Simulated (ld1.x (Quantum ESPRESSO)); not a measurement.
# Zr: an input that ld1.x accepts and what odd changes do to it

A potential is built and tested first. Its input is then changed in one place at a time, on purpose and often against sense, to learn how the program reacts.

Method: ld1.x (Quantum ESPRESSO) 7.5, PBE, fully relativistic.

8 further runs of the same task are left out: 6 that didn't finish, 2 set aside as unsound or not needed.

## Step 1: Starting point

Typed settings, in words:

```
element                 : zirconium (Zr, Z = 40)
type                    : ultrasoft
frozen core             : [Ar] 3d10
valence charge          : 12
reference configuration : 4s2 4p6 4d2 5s2 5p0
partial waves           : 4s (bound): rcut 2.05, rcutus 2.45 bohr; 5s (bound): rcut 2.05, rcutus 2.45 bohr; 4p (bound): rcut 1.95, rcutus 2.05 bohr; 5p (bound, empty): rcut 1.95, rcutus 2.05 bohr; 4d (bound): rcut 2.15, rcutus 2.80 bohr; 4d channel at 1.6 Ry: rcut 2.15, rcutus 2.80 bohr
local potential         : all-electron potential smoothed inside 1.95 bohr (lloc = -2)
core correction         : not asked for
augmentation charge     : PSQ, inside the norm-conserving radii
```

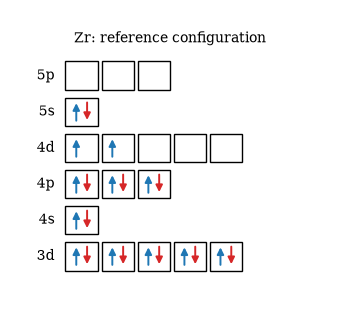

The outer shells as boxes. The arrows follow Hund's rule for the drawing; the calculation itself is spin-unpolarised.

An earlier all-electron run gives the scale for the radii.

All-electron outer shells of the reference configuration (PBE, scalar-relativistic, ld1.x):

| shell | level (eV) | outermost node (bohr) | outermost maximum (bohr) |
| --- | --- | --- | --- |
| 3p | -317.66 | 0.18 | 0.40 |
| 3d | -174.71 | – | 0.35 |
| 4s | -54.50 | 0.55 | 1.08 |
| 4p | -32.46 | 0.56 | 1.17 |
| 5s | -4.44 | 1.47 | 3.15 |
| 4d | -3.60 | 0.58 | 1.59 |
| 5p | -1.47 | 1.70 | 4.15 |

## Step 2: The unchanged input

Contents of Zr.in:

```
 &input
   title='Zr', zed=40., rel=2, dft='PBE', iswitch=3,
   config='[Kr] 4d2 5s2 5p0', rel_dist='average',
   nld=5, rlderiv=3.05, eminld=-6.0, emaxld=5.0, deld=0.02
 /
 &inputp
   pseudotype=3, tm=.true., lloc=-2, rcloc=1.95,
   nlcc=.false.,
   which_augfun='PSQ', rmatch_augfun_nc=.true.,
   file_pseudopw='Zr.UPF', file_wfcaegen='ae.wfc', file_wfcncgen='nc.wfc', file_beta='beta', file_chi='chi', file_wfcusgen='us.wfc'
 /
6
4S  1  0   2.00   0.00  2.05  2.45  0.0
5S  2  0   2.00   0.00  2.05  2.45  0.0
4P  2  1   6.00   0.00  1.95  2.05  0.0
5P  3  1   0.00   0.00  1.95  2.05  0.0
4D  3  2   2.00   0.00  2.15  2.80  0.0
4D  3  2   0.00   1.60  2.15  2.80  0.0
 &test
   configts(1)='4s2 4p6 4d2 5s2 5p0'
 /
```

Run with:

```console
$ ld1.x < Zr.in > Zr.out
```

What the program wrote to Zr.out (without the banner and most projector matrices):

```text
     Program LD1 v.7.5
     --------------------------- All-electron run ----------------------------

     Zr
     dirac relativistic calculation

     atomic number is 40.00
     dft =PBE   lsd =0 sic =0 latt =0  beta=0.20 tr2=1.0E-14
     Exchange-correlation= PBE
                           (   1   4   3   4   0   0   0)
     mesh =1225 r(mesh) = 100.59681 a.u. xmin = -7.00 dx = 0.01250
     1 Ry =  13.60569312 eV, c = 137.03599908

     n l j   nl                  e(Ry)          e(Ha)          e(eV)
     Spin orbit split results
     1 0 0.5 1S 1( 2.00)     -1309.5445      -654.7722    -17817.2603
     2 0 0.5 2S 1( 2.00)      -181.4168       -90.7084     -2468.3015
     2 1 0.5 2P 1( 2.00)      -166.0642       -83.0321     -2259.4189
     2 1 1.5 2P 1( 4.00)      -159.7538       -79.8769     -2173.5610
     3 0 0.5 3S 1( 2.00)       -29.7335       -14.8667      -404.5446
     3 1 0.5 3P 1( 2.00)       -24.0189       -12.0094      -326.7931
     3 1 1.5 3P 1( 4.00)       -23.0143       -11.5071      -313.1251
     4 0 0.5 4S 1( 2.00)        -4.0042        -2.0021       -54.4800
     4 1 0.5 4P 1( 2.00)        -2.4738        -1.2369       -33.6581
     4 1 1.5 4P 1( 4.00)        -2.3435        -1.1717       -31.8846
     3 2 1.5 3D 1( 4.00)       -12.9424        -6.4712      -176.0901
     3 2 2.5 3D 1( 6.00)       -12.7589        -6.3794      -173.5934
     4 2 1.5 4D 1( 0.80)        -0.2703        -0.1351        -3.6770
     4 2 2.5 4D 1( 1.20)        -0.2608        -0.1304        -3.5481
     5 0 0.5 5S 1( 2.00)        -0.3262        -0.1631        -4.4387
     5 1 0.5 5P 1( 0.00)        -0.1129        -0.0565        -1.5361
     5 1 1.5 5P 1( 0.00)        -0.1057        -0.0529        -1.4385
     Averaged results
     1 0     1S 1( 2.00)     -1309.5445      -654.7722    -17817.2603
     2 0     2S 1( 2.00)      -181.4168       -90.7084     -2468.3015
     2 1     2P 1( 6.00)      -161.8573       -80.9286     -2202.1803
     3 0     3S 1( 2.00)       -29.7335       -14.8667      -404.5446
     3 1     3P 1( 6.00)       -23.3491       -11.6746      -317.6811
     4 0     4S 1( 2.00)        -4.0042        -2.0021       -54.4800
     4 1     4P 1( 6.00)        -2.3869        -1.1935       -32.4757
     3 2     3D 1(10.00)       -12.8323        -6.4161      -174.5920
     4 2     4D 1( 2.00)        -0.2646        -0.1323        -3.5997
     5 0     5S 1( 2.00)        -0.3262        -0.1631        -4.4387
     5 1     5P 1( 0.00)        -0.1081        -0.0541        -1.4711

     final scf error:  5.7E-15 reached in  24 iterations

     Etot =   -7197.917214 Ry,   -3598.958607 Ha,  -97932.652734 eV

     Ekin =    7438.555488 Ry,    3719.277744 Ha,  101206.703250 eV
     Encl =  -17370.853172 Ry,   -8685.426586 Ha, -236342.497545 eV
     Eh   =    2962.544383 Ry,    1481.272191 Ha,   40307.469732 eV
     Exc  =    -228.163912 Ry,    -114.081956 Ha,   -3104.328171 eV

     normalization and overlap integrals

     s(1S/1S) =  1.000000  <r> =   0.0371  <r2> =    0.0019  r(max) =   0.0241
     s(2S/2S) =  1.000000  <r> =   0.1623  <r2> =    0.0311  r(max) =   0.1368
     s(2P/2P) =  1.000000  <r> =   0.1387  <r2> =    0.0236  r(max) =   0.1066
     s(2P/2P) =  1.000000  <r> =   0.1430  <r2> =    0.0250  r(max) =   0.1107
     s(3S/3S) =  1.000000  <r> =   0.4583  <r2> =    0.2409  r(max) =   0.4060
     s(3P/3P) =  1.000000  <r> =   0.4549  <r2> =    0.2415  r(max) =   0.3960
     s(3P/3P) =  1.000000  <r> =   0.4654  <r2> =    0.2525  r(max) =   0.4060
     s(4S/4S) =  1.000000  <r> =   1.2130  <r2> =    1.6693  r(max) =   1.0764
     s(4P/4P) =  1.000000  <r> =   1.3479  <r2> =    2.0865  r(max) =   1.1602
     s(4P/4P) =  1.000000  <r> =   1.3791  <r2> =    2.1847  r(max) =   1.1896
     s(3D/3D) =  1.000000  <r> =   0.4505  <r2> =    0.2456  r(max) =   0.3451
     s(3D/3D) =  1.000000  <r> =   0.4540  <r2> =    0.2493  r(max) =   0.3495
     s(4D/4D) =  1.000000  <r> =   2.2806  <r2> =    6.5257  r(max) =   1.5859
     s(4D/4D) =  1.000000  <r> =   2.3098  <r2> =    6.7016  r(max) =   1.6058
     s(5S/5S) =  1.000000  <r> =   3.7285  <r2> =   15.8869  r(max) =   3.1538
     s(5P/5P) =  1.000000  <r> =   5.0761  <r2> =   30.0065  r(max) =   4.0496
     s(5P/5P) =  1.000000  <r> =   5.2073  <r2> =   31.5798  r(max) =   4.1521

     ------------------------ End of All-electron run ------------------------

     --------------------- Generating US pseudopotential ---------------------

      Generating local potential from pseudized AE potential:
      Matching radius rcloc =   1.9500
      Enforcing V''(0)=0 (lloc=-2)

      Local pseudo, rcloc= 1.937 Estimated cut-off energy=     8.51 Ry

     Fully relativistic calculation: |psi|^2

     Wfc 4S LC norm =  0.99976504 SC norm =  0.00023495 missing  0.00000001

     Wfc 5S LC norm =  0.99997263 SC norm =  0.00002540 missing  0.00000197

     Wfc 4P LC norm =  0.99980773 SC norm =  0.00019225 missing  0.00000003

     Wfc 4P LC norm =  0.99981507 SC norm =  0.00018484 missing  0.00000009

     Wfc 5P LC norm =  0.99998556 SC norm =  0.00001411 missing  0.00000032

     Wfc 5P LC norm =  0.99998626 SC norm =  0.00001105 missing  0.00000270

     Wfc 4D LC norm =  0.99992193 SC norm =  0.00007805 missing  0.00000002

     Wfc 4D LC norm =  0.99992359 SC norm =  0.00007396 missing  0.00000246
      Wfc-us  4S rcutus= 2.426  Estimated cut-off energy=     9.81 Ry
      Wfc-us  5S rcutus= 2.426  Estimated cut-off energy=    20.10 Ry
      Wfc-us  4P rcutus= 2.036  Estimated cut-off energy=    20.33 Ry
      Wfc-us  4P rcutus= 2.036  Estimated cut-off energy=    20.24 Ry
      Wfc-us  5P rcutus= 2.036  Estimated cut-off energy=    37.09 Ry
      Wfc-us  5P rcutus= 2.036  Estimated cut-off energy=    36.54 Ry
      Wfc-us  4D rcutus= 2.818  Estimated cut-off energy=    14.59 Ry
      Wfc-us  4D rcutus= 2.818  Estimated cut-off energy=    14.57 Ry
      Wfc-us  4D rcutus= 2.818  Estimated cut-off energy=    12.69 Ry
      Wfc-us  4D rcutus= 2.818  Estimated cut-off energy=    12.64 Ry

     Q pseudized with Bessel functions
     Expected ecutrho=      87.2068 due to l1=  2   l2=  2

     ------------------- End of pseudopotential generation -------------------

     [... the all-electron block is printed once more ...]


     Computing logarithmic derivative in   3.05687
     Computing logarithmic derivative in   3.05687
     Computing the partial wave expansion
     R is outside the sphere for l=    0 j= 0.50
     R is outside the sphere for l=    0 j= 0.50
     R is outside the sphere for l=    1 j= 0.50
     R is outside the sphere for l=    1 j= 0.50
     R is outside the sphere for l=    1 j= 1.50
     R is outside the sphere for l=    1 j= 1.50
     R is outside the sphere for l=    2 j= 1.50
     R is outside the sphere for l=    2 j= 1.50
     R is outside the sphere for l=    2 j= 2.50
     R is outside the sphere for l=    2 j= 2.50

     ---------------------- Testing the pseudopotential ----------------------

     Zr
     dirac relativistic calculation

     atomic number is 40.00   valence charge is 12.00
     dft =PBE   lsd =0 sic =0 latt =0  beta=0.20 tr2=1.0E-14
     mesh =1225 r(mesh) = 100.59681 xmin = -7.00 dx = 0.01250

     n l  j  nl             e AE (Ry)       e PS (Ry)    De AE-PS (Ry)
     1 0 0.5 4S   1( 2.00)       -4.00421       -4.00421        0.00000
     2 1 0.5 4P   1( 2.00)       -2.47383       -2.47383       -0.00000
     2 1 1.5 4P   1( 4.00)       -2.34347       -2.34347        0.00000
     3 2 1.5 4D   1( 0.80)       -0.27026       -0.27026        0.00000
     3 2 2.5 4D   1( 1.20)       -0.26078       -0.26078        0.00000
     2 0 0.5 5S   1( 2.00)       -0.32624       -0.32624        0.00000
     3 1 0.5 5P   1( 0.00)       -0.11290       -0.11290       -0.00000
     3 1 1.5 5P   1( 0.00)       -0.10573       -0.10573       -0.00000

     eps = 3.5E-15  iter =  3

     Etot =   -7197.917214 Ry,   -3598.958607 Ha,  -97932.652734 eV
     Etotps =   -95.042835 Ry,     -47.521418 Ha,   -1293.123651 eV

     Ekin =      27.767381 Ry,      13.883691 Ha,     377.794469 eV
     Encl =    -176.565242 Ry,     -88.282621 Ha,   -2402.292503 eV
     Ehrt =      74.920716 Ry,      37.460358 Ha,    1019.348265 eV
     Ecxc =     -11.301923 Ry,      -5.650962 Ha,    -153.770500 eV
     Epseu=      -9.863767 Ry,      -4.931883 Ha,    -134.203381 eV

     ---------------------- End of pseudopotential test ----------------------
```

Wall time 8.5 s (1 thread, shared host). This counts the later configuration tests of the new file too.

## Step 3: Testing the new file in other configurations

Contents of Zr.test.in:

```
 &input
   title='Zr', zed=40., rel=2, dft='PBE', iswitch=2,
   config='[Kr] 4d2 5s2 5p0', rel_dist='average'
 /
 &test
   file_pseudo='Zr.UPF', nconf=8,
   configts(1)='4s2 4p6 4d2 5s2 5p0',
   configts(2)='4s2 4p6 4d2 5s1 5p0',
   configts(3)='4s2 4p6 4d2 5s0 5p0',
   configts(4)='4s2 4p6 4d1 5s0 5p0',
   configts(5)='4s2 4p6 4d2 5s0 5p1',
   configts(6)='4s2 4p6 4d0 5s0 5p0',
   configts(7)='4s2 4p6 4d3 5s0 5p0',
   configts(8)='4s2 4p6 4d3 5s1 5p0'
 /
```

Run with:

```console
$ ld1.x < Zr.test.in > Zr.test.out
```

Zr.test.out, the pseudopotential blocks, each with the warnings that came before it:

```text
     ---------------------- Testing the pseudopotential ----------------------

     Zr
     dirac relativistic calculation

     atomic number is 40.00   valence charge is 12.00
     dft =PBE   lsd =0 sic =0 latt =0  beta=0.20 tr2=1.0E-14
     mesh =1225 r(mesh) = 100.59681 xmin = -7.00 dx = 0.01250

     n l  j  nl             e AE (Ry)       e PS (Ry)    De AE-PS (Ry)
     1 0 0.5 4S   1( 2.00)       -4.00421       -4.00421        0.00000
     2 1 0.5 4P   1( 2.00)       -2.47383       -2.47383       -0.00000
     2 1 1.5 4P   1( 4.00)       -2.34347       -2.34347        0.00000
     3 2 1.5 4D   1( 0.80)       -0.27026       -0.27026        0.00000
     3 2 2.5 4D   1( 1.20)       -0.26078       -0.26078        0.00000
     2 0 0.5 5S   1( 2.00)       -0.32624       -0.32624        0.00000
     3 1 0.5 5P   1( 0.00)       -0.11290       -0.11290       -0.00000
     3 1 1.5 5P   1( 0.00)       -0.10573       -0.10573       -0.00000

     eps = 3.5E-15  iter =  3

     Etot =   -7197.917214 Ry,   -3598.958607 Ha,  -97932.652734 eV
     Etotps =   -95.042835 Ry,     -47.521418 Ha,   -1293.123651 eV

     Ekin =      27.767381 Ry,      13.883691 Ha,     377.794469 eV
     Encl =    -176.565242 Ry,     -88.282621 Ha,   -2402.292503 eV
     Ehrt =      74.920716 Ry,      37.460358 Ha,    1019.348265 eV
     Ecxc =     -11.301923 Ry,      -5.650962 Ha,    -153.770500 eV
     Epseu=      -9.863767 Ry,      -4.931883 Ha,    -134.203381 eV

     ---------------------- End of pseudopotential test ----------------------

     ---------------------- Testing the pseudopotential ----------------------

     Zr
     [...]
     n l  j  nl             e AE (Ry)       e PS (Ry)    De AE-PS (Ry)
     1 0 0.5 4S   1( 2.00)       -4.49471       -4.49328       -0.00143
     2 1 0.5 4P   1( 2.00)       -2.96467       -2.96221       -0.00246
     2 1 1.5 4P   1( 4.00)       -2.83435       -2.83179       -0.00256
     3 2 1.5 4D   1( 0.80)       -0.73989       -0.73750       -0.00239
     3 2 2.5 4D   1( 1.20)       -0.72951       -0.72713       -0.00238
     2 0 0.5 5S   1( 1.00)       -0.73080       -0.73078       -0.00002
     3 1 0.5 5P   1( 0.00)       -0.46813       -0.46733       -0.00079
     3 1 1.5 5P   1( 0.00)       -0.45647       -0.45575       -0.00071

     eps = 8.9E-15  iter = 18

     Etot =   -7197.392637 Ry,   -3598.696318 Ha,  -97925.515499 eV
     Etotps =   -94.518368 Ry,     -47.259184 Ha,   -1285.987908 eV
     dEtot_ae =       0.524577 Ry
     dEtot_ps =       0.524467 Ry,   Delta E=       0.000110 Ry

     [...]
     ---------------------- End of pseudopotential test ----------------------

     ---------------------- Testing the pseudopotential ----------------------

     Zr
     [...]
     n l  j  nl             e AE (Ry)       e PS (Ry)    De AE-PS (Ry)
     1 0 0.5 4S   1( 2.00)       -5.06851       -5.07983        0.01132  !
     2 1 0.5 4P   1( 2.00)       -3.53661       -3.54229        0.00568  !
     2 1 1.5 4P   1( 4.00)       -3.40581       -3.41082        0.00501  !
     3 2 1.5 4D   1( 0.80)       -1.27825       -1.27775       -0.00050
     3 2 2.5 4D   1( 1.20)       -1.26684       -1.26616       -0.00068
     2 0 0.5 5S   1( 0.00)       -1.17863       -1.18430        0.00567  !
     3 1 0.5 5P   1( 0.00)       -0.86860       -0.86753       -0.00106
     3 1 1.5 5P   1( 0.00)       -0.85227       -0.85155       -0.00072

     eps = 7.3E-16  iter =  9

     Etot =   -7196.441559 Ry,   -3598.220779 Ha,  -97912.575424 eV
     Etotps =   -93.565502 Ry,     -46.782751 Ha,   -1273.023511 eV
     dEtot_ae =       1.475655 Ry
     dEtot_ps =       1.477333 Ry,   Delta E=      -0.001678 Ry

     [...]
     ---------------------- End of pseudopotential test ----------------------

     Warning: n=1, l=0 expected 0 nodes, found 1
     ---------------------- Testing the pseudopotential ----------------------

     Zr
     [...]
     n l  j  nl             e AE (Ry)       e PS (Ry)    De AE-PS (Ry)
     1 0 0.5 4S   1( 2.00)       -5.99162       -6.01341        0.02179  !
     2 1 0.5 4P   1( 2.00)       -4.43993       -4.45558        0.01565  !
     2 1 1.5 4P   1( 4.00)       -4.30457       -4.31954        0.01497  !
     3 2 1.5 4D   1( 0.40)       -2.08080       -2.08829        0.00749  !
     3 2 2.5 4D   1( 0.60)       -2.06705       -2.07243        0.00538  !
     2 0 0.5 5S   1( 0.00)       -1.78532       -1.81437        0.02905  !
     3 1 0.5 5P   1( 0.00)       -1.40981       -1.40840       -0.00141
     3 1 1.5 5P   1( 0.00)       -1.38662       -1.38591       -0.00071

     eps = 9.4E-15  iter = 15

     Etot =   -7194.778759 Ry,   -3597.389379 Ha,  -97889.951881 eV
     Etotps =   -91.900885 Ry,     -45.950442 Ha,   -1250.375235 eV
     dEtot_ae =       3.138455 Ry
     dEtot_ps =       3.141951 Ry,   Delta E=      -0.003496 Ry

     [...]
     ---------------------- End of pseudopotential test ----------------------

     ---------------------- Testing the pseudopotential ----------------------

     Zr
     [...]
     n l  j  nl             e AE (Ry)       e PS (Ry)    De AE-PS (Ry)
     1 0 0.5 4S   1( 2.00)       -4.58065       -4.59591        0.01525  !
     2 1 0.5 4P   1( 2.00)       -3.04961       -3.05804        0.00843  !
     2 1 1.5 4P   1( 4.00)       -2.91904       -2.92663        0.00759  !
     3 2 1.5 4D   1( 0.80)       -0.81115       -0.81116        0.00001
     3 2 2.5 4D   1( 1.20)       -0.80041       -0.80026       -0.00015
     2 0 0.5 5S   1( 0.00)       -0.77861       -0.78261        0.00400
     3 1 0.5 5P   1( 0.33)       -0.51149       -0.51101       -0.00048
     3 1 1.5 5P   1( 0.67)       -0.49948       -0.49927       -0.00021

     eps = 2.6E-16  iter = 10

     Etot =   -7197.119788 Ry,   -3598.559894 Ha,  -97921.803201 eV
     Etotps =   -94.243196 Ry,     -47.121598 Ha,   -1282.244000 eV
     dEtot_ae =       0.797426 Ry
     dEtot_ps =       0.799640 Ry,   Delta E=      -0.002214 Ry

     [...]
     ---------------------- End of pseudopotential test ----------------------

     BEWARE! Errors in PS-KS equations
     Warning: n=2, l=0 expected 1 nodes, found 4
     Warning: n=2, l=1 expected 0 nodes, found 1
     Warning: n=3, l=1 expected 1 nodes, found 2
     ---------------------- Testing the pseudopotential ----------------------

     Zr
     [...]
     n l  j  nl             e AE (Ry)       e PS (Ry)    De AE-PS (Ry)
     1 0 0.5 4S   1( 2.00)       -7.02257       -4.50490       -2.51767  !
     2 1 0.5 4P   1( 2.00)       -5.44545       -6.39810        0.95265  !
     2 1 1.5 4P   1( 4.00)       -5.30416       -6.23985        0.93568  !
     3 2 1.5 4D   1( 0.00)       -2.98071       -2.98071        0.00000
     3 2 2.5 4D   1( 0.00)       -2.96452       -2.96452        0.00000
     2 0 0.5 5S   1( 0.00)       -2.44997       -2.44997        0.00000
     3 1 0.5 5P   1( 0.00)       -2.00908       -2.00908        0.00000
     3 1 1.5 5P   1( 0.00)       -1.97826       -1.97826        0.00000

     eps = 4.5E-16  iter = 36

     Etot =   -7192.264138 Ry,   -3596.132069 Ha,  -97855.738715 eV
     Etotps =   -46.765398 Ry,     -23.382699 Ha,    -636.275659 eV
     dEtot_ae =       5.653076 Ry
     dEtot_ps =      48.277437 Ry,   Delta E=     -42.624361 Ry

     [...]
     ---------------------- End of pseudopotential test ----------------------

     ---------------------- Testing the pseudopotential ----------------------

     Zr
     [...]
     n l  j  nl             e AE (Ry)       e PS (Ry)    De AE-PS (Ry)
     1 0 0.5 4S   1( 2.00)       -4.29446       -4.30291        0.00845  !
     2 1 0.5 4P   1( 2.00)       -2.77481       -2.77847        0.00367
     2 1 1.5 4P   1( 4.00)       -2.64684       -2.64983        0.00299
     3 2 1.5 4D   1( 1.20)       -0.60498       -0.60425       -0.00074
     3 2 2.5 4D   1( 1.80)       -0.59582       -0.59502       -0.00080
     2 0 0.5 5S   1( 0.00)       -0.65666       -0.65921        0.00255
     3 1 0.5 5P   1( 0.00)       -0.41425       -0.41416       -0.00009
     3 1 1.5 5P   1( 0.00)       -0.40423       -0.40429        0.00007

     eps = 3.1E-15  iter = 21

     Etot =   -7197.364369 Ry,   -3598.682185 Ha,  -97925.130900 eV
     Etotps =   -94.487332 Ry,     -47.243666 Ha,   -1285.565647 eV
     dEtot_ae =       0.552845 Ry
     dEtot_ps =       0.555503 Ry,   Delta E=      -0.002658 Ry

     [...]
     ---------------------- End of pseudopotential test ----------------------

     ---------------------- Testing the pseudopotential ----------------------

     Zr
     [...]
     n l  j  nl             e AE (Ry)       e PS (Ry)    De AE-PS (Ry)
     1 0 0.5 4S   1( 2.00)       -3.85111       -3.85752        0.00641  !
     2 1 0.5 4P   1( 2.00)       -2.32922       -2.33244        0.00322
     2 1 1.5 4P   1( 4.00)       -2.20080       -2.20356        0.00277
     3 2 1.5 4D   1( 1.20)       -0.17651       -0.17652        0.00000
     3 2 2.5 4D   1( 1.80)       -0.16833       -0.16828       -0.00005
     2 0 0.5 5S   1( 1.00)       -0.28238       -0.28382        0.00144
     3 1 0.5 5P   1( 0.00)       -0.09028       -0.09013       -0.00014
     3 1 1.5 5P   1( 0.00)       -0.08457       -0.08448       -0.00009

     eps = 9.4E-15  iter = 16

     Etot =   -7197.829356 Ry,   -3598.914678 Ha,  -97931.457375 eV
     Etotps =   -94.954244 Ry,     -47.477122 Ha,   -1291.918300 eV
     dEtot_ae =       0.087857 Ry
     dEtot_ps =       0.088592 Ry,   Delta E=      -0.000734 Ry

     [...]
     ---------------------- End of pseudopotential test ----------------------
```

1 test gave no usable energy difference (4s2 4p6 4d0 5s0 5p0).

Excitation and ionisation energies from 4s2 4p6 4d2 5s2 5p0, with the error of the potential. A star marks tests that logged a warning. The frozen-core shift comes from a second all-electron run, not shown, with the core orbitals held at their reference shape; it is that run's ΔE less the relaxed one.

| valence configuration | charge | ΔE all-electron (eV) | error AE − PS (meV) | frozen-core shift (meV) |
| --- | --- | --- | --- | --- |
| 4s2 4p6 4d2 5s1 5p0 | +1 | 7.137 | +1.5 | 0.0 |
| 4s2 4p6 4d2 5s0 5p0 | +2 | 20.077 | -23 | 0.0 |
| 4s2 4p6 4d1 5s0 5p0 * | +3 | 42.701 | -48 | +1.4 |
| 4s2 4p6 4d2 5s0 5p1 | +1 | 10.850 | -30 | 0.0 |
| 4s2 4p6 4d3 5s0 5p0 | +1 | 7.522 | -36 | n/a |
| 4s2 4p6 4d3 5s1 5p0 | 0 | 1.195 | -10.0 | n/a |

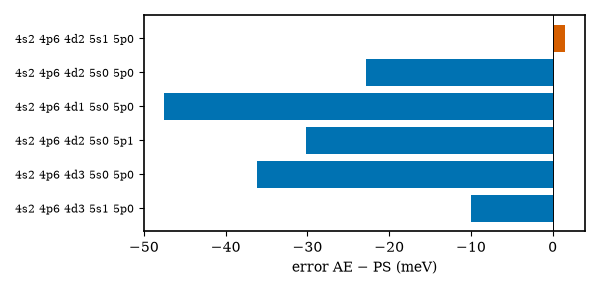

Error of the potential in each test configuration.

(Continued in part 2 of 2.)
